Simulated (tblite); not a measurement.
**Geometry relaxation of C2H11FN2Si2 (part 2 of 2)**

C2H11FN2Si2, SMILES CNC[SiH2]N[SiH2]F; GFN2-xTB geometry optimisation, gas phase (tblite 0.8.0). It belongs to a series of runs on one base structure; here: H on C replaced by NHCH3.

Geometry of the input (Å):
```
C  -2.8658  -0.1747  -0.1726
N  -2.0661  0.9375  0.2778
C  -0.8121  1.0932  -0.3917
Si 0.3252  -0.3661  -0.2870
N  1.9791  0.3488  -0.1951
Si 3.2678  -0.8562  -0.2310
F  4.7240  0.0171  -0.0071
H  -2.3108  -1.1135  -0.0704
H  -3.7841  -0.1459  0.4906
H  -3.2240  -0.0390  -1.2134
H  -2.6444  1.7901  0.1929
H  -0.2996  1.9821  0.0480
H  -0.9599  1.3107  -1.4621
H  0.1662  -1.2025  -1.4820
H  0.0492  -1.1994  0.8950
H  2.0210  1.0107  -1.0142
H  3.3591  -1.5726  -1.5124
H  3.0665  -1.8138  0.8584
```

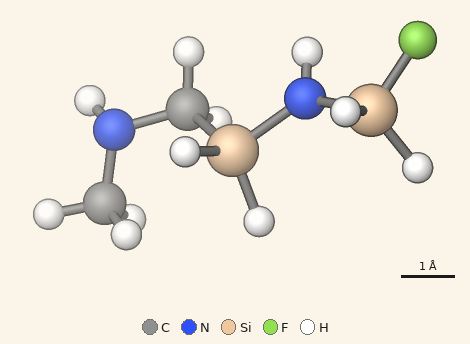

Figure 1. The geometry at step 95 of the log (ball-and-stick view, seen at a tilt).

## Trajectory as extended XYZ, continued
```
18
Properties=species:S:1:pos:R:3:forces:R:3 step=63 energy=-653.76820
C    -2.9606   -0.0630   -0.2566    0.0040   0.0000  -0.0080
N    -2.0762    0.9183    0.3282    0.0190   0.0080   0.0050
C    -0.8214    1.0590   -0.3943    0.0140   0.0040  -0.0060
Si    0.2692   -0.4966   -0.2361    0.0040  -0.0020   0.0070
N     1.9083    0.0441   -0.3981   -0.0130  -0.0230   0.0050
Si    3.3581   -0.8769   -0.3373   -0.0090  -0.0040  -0.0110
F     4.5239    0.2306   -0.2601    0.0130   0.0020  -0.0060
H    -2.5162   -1.0503   -0.1390    0.0060  -0.0190   0.0100
H    -3.9147   -0.0415    0.2669   -0.0030  -0.0090   0.0200
H    -3.1448    0.1003   -1.3296   -0.0060   0.0130  -0.0330
H    -2.5497    1.8179    0.3543   -0.0190   0.0000  -0.0070
H    -0.2971    1.9158    0.0351   -0.0130   0.0030   0.0080
H    -0.9932    1.2922   -1.4602    0.0040   0.0170   0.0040
H     0.0075   -1.4585   -1.3182    0.0080  -0.0110   0.0020
H     0.0877   -1.1465    1.0635   -0.0040   0.0040   0.0070
H     2.0489    1.0345   -0.5120   -0.0040   0.0300  -0.0010
H     3.6107   -1.6143   -1.5655   -0.0030  -0.0080  -0.0040
H     3.4508   -1.6588    0.8824    0.0030  -0.0060   0.0070
18
Properties=species:S:1:pos:R:3:forces:R:3 step=74 energy=-653.76957
C    -2.9651   -0.0620   -0.2707   -0.0040  -0.0080  -0.0150
N    -2.0844    0.9209    0.3182   -0.0110  -0.0090   0.0030
C    -0.8174    1.0600   -0.3834   -0.0050  -0.0100   0.0080
Si    0.2679   -0.5003   -0.2187    0.0100  -0.0100   0.0130
N     1.9053    0.0402   -0.4013   -0.0050   0.0110   0.0060
Si    3.3586   -0.8765   -0.3511   -0.0100   0.0050  -0.0070
F     4.5270    0.2299   -0.2972    0.0000   0.0080  -0.0110
H    -2.5164   -1.0489   -0.1628    0.0110   0.0040  -0.0010
H    -3.9159   -0.0505    0.2610    0.0150   0.0000   0.0000
H    -3.1589    0.1113   -1.3412    0.0060  -0.0070  -0.0090
H    -2.5616    1.8191    0.3312    0.0090   0.0070   0.0070
H    -0.2990    1.9101    0.0667    0.0020  -0.0010  -0.0030
H    -0.9676    1.3076   -1.4491   -0.0020   0.0010  -0.0020
H     0.0207   -1.4819   -1.2868   -0.0160   0.0130   0.0080
H     0.0865   -1.1355    1.0898   -0.0040   0.0140  -0.0070
H     2.0404    1.0353   -0.4820    0.0160   0.0030   0.0000
H     3.5960   -1.6275   -1.5737   -0.0120  -0.0020  -0.0090
H     3.4752   -1.6452    0.8745    0.0000  -0.0190   0.0220
18
Properties=species:S:1:pos:R:3:forces:R:3 step=84 energy=-653.77107
C    -2.9629   -0.0652   -0.2967   -0.0050  -0.0090  -0.0060
N    -2.0914    0.9184    0.3045   -0.0240  -0.0120   0.0180
C    -0.8113    1.0623   -0.3698   -0.0140  -0.0030   0.0120
Si    0.2680   -0.4977   -0.1873    0.0050  -0.0160   0.0050
N     1.9035    0.0422   -0.3824    0.0000   0.0260   0.0030
Si    3.3538   -0.8794   -0.3630    0.0010   0.0100  -0.0220
F     4.5214    0.2292   -0.3621    0.0100   0.0000   0.0050
H    -2.5034   -1.0485   -0.2003    0.0010   0.0090   0.0040
H    -3.9109   -0.0680    0.2406    0.0130  -0.0070  -0.0190
H    -3.1641    0.1139   -1.3656    0.0240   0.0150   0.0150
H    -2.5683    1.8164    0.3192   -0.0070   0.0020  -0.0070
H    -0.3018    1.9060    0.1017    0.0020   0.0140  -0.0130
H    -0.9360    1.3204   -1.4358   -0.0060   0.0010  -0.0080
H     0.0161   -1.4957   -1.2386    0.0000   0.0150   0.0040
H     0.0786   -1.1117    1.1303    0.0100   0.0090  -0.0030
H     2.0450    1.0381   -0.4497   -0.0110  -0.0220   0.0050
H     3.5481   -1.6377   -1.5880   -0.0060  -0.0190  -0.0070
H     3.5067   -1.6367    0.8663    0.0070  -0.0130   0.0150
18
Properties=species:S:1:pos:R:3:forces:R:3 step=95 energy=-653.77364
C    -2.9503   -0.0692   -0.3509   -0.0110  -0.0010  -0.0010
N    -2.1125    0.9131    0.2988   -0.0160  -0.0120   0.0080
C    -0.8118    1.0684   -0.3321   -0.0010   0.0000   0.0060
Si    0.2659   -0.4881   -0.1136    0.0080  -0.0040  -0.0050
N     1.9000    0.0401   -0.3440    0.0010   0.0270  -0.0100
Si    3.3458   -0.8871   -0.3972   -0.0010   0.0010  -0.0180
F     4.5146    0.2152   -0.4980    0.0110   0.0080  -0.0050
H    -2.4754   -1.0464   -0.2724   -0.0030   0.0110   0.0190
H    -3.9115   -0.1066    0.1606    0.0000   0.0080  -0.0180
H    -3.1238    0.1405   -1.4184    0.0010  -0.0020   0.0000
H    -2.5964    1.8080    0.3004   -0.0030  -0.0080   0.0050
H    -0.3216    1.9171    0.1510   -0.0070   0.0060   0.0020
H    -0.9049    1.3232   -1.4022    0.0010   0.0040  -0.0100
H     0.0053   -1.5090   -1.1385    0.0110  -0.0040   0.0040
H     0.0863   -1.0595    1.2237   -0.0040  -0.0070   0.0030
H     2.0438    1.0371   -0.3648    0.0170   0.0050   0.0030
H     3.4423   -1.6763   -1.6139   -0.0010  -0.0130  -0.0030
H     3.5956   -1.6141    0.8350   -0.0040  -0.0190   0.0190
18
Properties=species:S:1:pos:R:3:forces:R:3 step=105 energy=-653.77514
C    -2.9444   -0.0768   -0.3749    0.0000  -0.0030   0.0020
N    -2.1282    0.9074    0.2986    0.0080  -0.0080  -0.0030
C    -0.8186    1.0787   -0.3117    0.0030  -0.0030  -0.0060
Si    0.2742   -0.4676   -0.0835    0.0030   0.0060   0.0030
N     1.9071    0.0564   -0.3389   -0.0030   0.0000   0.0030
Si    3.3375   -0.8945   -0.4144   -0.0060  -0.0020  -0.0010
F     4.5200    0.1878   -0.5638    0.0050   0.0030   0.0010
H    -2.4633   -1.0494   -0.2836   -0.0130  -0.0110   0.0010
H    -3.9193   -0.1230    0.1083    0.0000   0.0150   0.0020
H    -3.0906    0.1349   -1.4461    0.0070  -0.0070  -0.0020
H    -2.6213    1.7974    0.3031    0.0130  -0.0060  -0.0090
H    -0.3472    1.9361    0.1751   -0.0010  -0.0140   0.0080
H    -0.8966    1.3284   -1.3846   -0.0150   0.0130   0.0020
H     0.0214   -1.5089   -1.0892    0.0040   0.0100  -0.0120
H     0.0938   -1.0333    1.2569    0.0100   0.0120   0.0120
H     2.0681    1.0512   -0.3270   -0.0050  -0.0040   0.0060
H     3.3846   -1.7048   -1.6194   -0.0030  -0.0060  -0.0080
H     3.6140   -1.6138    0.8187   -0.0080   0.0060   0.0030
18
Properties=species:S:1:pos:R:3:forces:R:3 step=116 energy=-653.77624
C    -2.9429   -0.0847   -0.3922    0.0020  -0.0020   0.0010
N    -2.1343    0.8950    0.2975    0.0020   0.0050  -0.0020
C    -0.8209    1.0810   -0.3002    0.0000   0.0030  -0.0030
Si    0.2823   -0.4553   -0.0648   -0.0030   0.0060   0.0000
N     1.9130    0.0679   -0.3343   -0.0040  -0.0010  -0.0050
Si    3.3315   -0.8984   -0.4291   -0.0030  -0.0010   0.0080
F     4.5242    0.1669   -0.6127    0.0060   0.0050   0.0020
H    -2.4774   -1.0634   -0.2845   -0.0010  -0.0030   0.0040
H    -3.9301   -0.1149    0.0663   -0.0030  -0.0010   0.0010
H    -3.0593    0.1234   -1.4677    0.0060  -0.0030  -0.0010
H    -2.6303    1.7830    0.3028   -0.0010   0.0040   0.0010
H    -0.3609    1.9377    0.1981   -0.0020  -0.0030   0.0060
H    -0.8945    1.3407   -1.3709    0.0050  -0.0020  -0.0010
H     0.0347   -1.5035   -1.0634   -0.0030  -0.0030   0.0000
H     0.1105   -0.9993    1.2863    0.0020  -0.0020  -0.0030
H     2.0826    1.0602   -0.2905   -0.0030  -0.0010   0.0000
H     3.3412   -1.7233   -1.6248   -0.0030  -0.0010  -0.0070
H     3.6218   -1.6067    0.8075    0.0040  -0.0010   0.0010
```

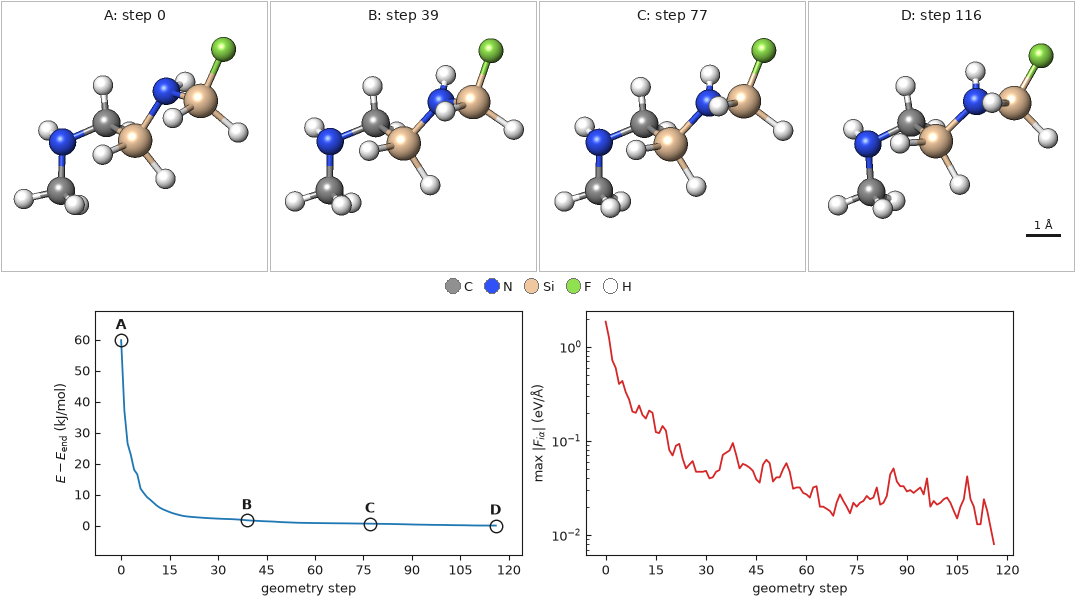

Figure 2. Frames of the relaxation (ball-and-stick view, seen at a tilt) above the curves, on which the letters mark them (steps are counted from 0).

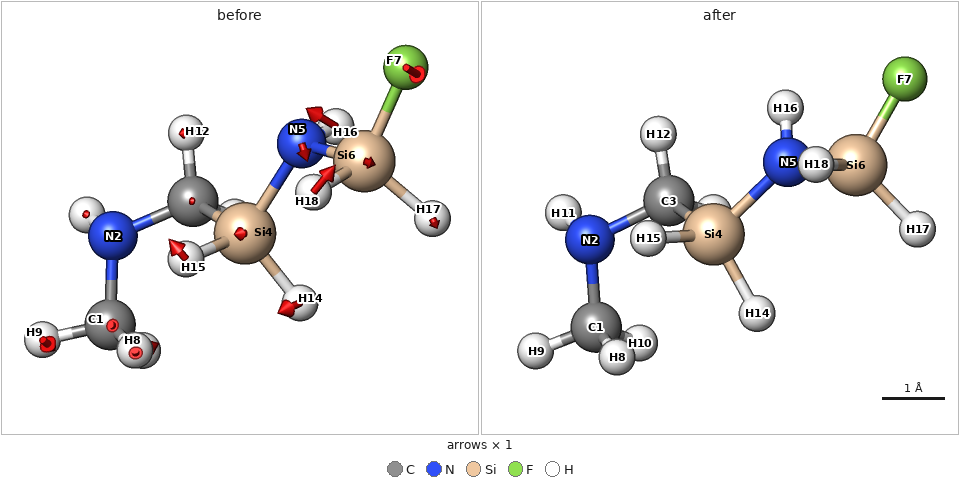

Figure 3. Before (left) and after (right) the relaxation, at one scale (ball-and-stick view, seen at a tilt). The red arrows give the displacements, at true length. The atom that moves furthest after the best rigid fit is H16 (0.71 Å). Largest moves by element: H 0.71 Å, F 0.66 Å, N 0.32 Å, Si 0.25 Å, C 0.24 Å. Among the contacts that change: Si6–F7 1.713 → 1.610 Å, Si4–N5 1.804 → 1.734 Å, C3–Si4 1.853 → 1.906 Å, N5–H16 1.054 → 1.008 Å. Among the angles that change: Si4–N5–Si6 113.4° → 128.0°, Si4–N5–H16 104.2° → 116.7°, N5–Si4–H14 111.5° → 105.6°. Over 116 geometry steps the energy falls by 59.8 kJ/mol. Largest force component: 1.9 eV/Å at the start, 0.008 eV/Å at the end. (Atoms are counted from 1 in the order of the input.)

Time and hardware: the GFN2-xTB geometry optimisation behind this (18 atoms in its input) needed 1.5 s of wall time on one thread of Arm Neoverse N1, with a peak memory of 0.18 GiB. The host was shared with other jobs.
